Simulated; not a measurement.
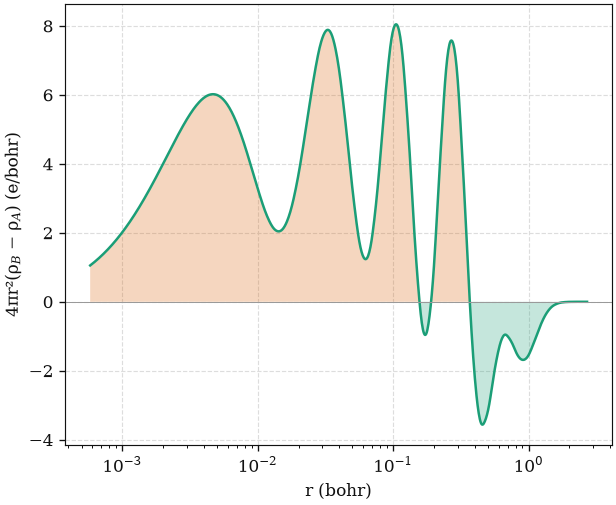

Two nuclei with the same 68 electrons, [Xe] 4f14, were computed: Ac²¹⁺; Fr¹⁹⁺. Theory: scalar-relativistic Kohn-Sham, r2SCAN, spin-polarised, spherical densities, finite nucleus (computed with the in-house radial solver).

The plot shows the radial density of run B less that of run A; on the logarithmic r axis, areas aren't charges.

Which run is A and which is B? Where does the charge move?

Answer. A is Fr¹⁹⁺; B is Ac²¹⁺. B holds 1.5 electrons more than A where the difference is positive (most at r = 0.10 bohr) and 1.5 electrons fewer where it is negative (most at r = 0.46 bohr), with no net change. The larger nuclear charge draws every shell in.

Two timed runs behind this took 0.32 s of wall time each, on one thread (processor not recorded).
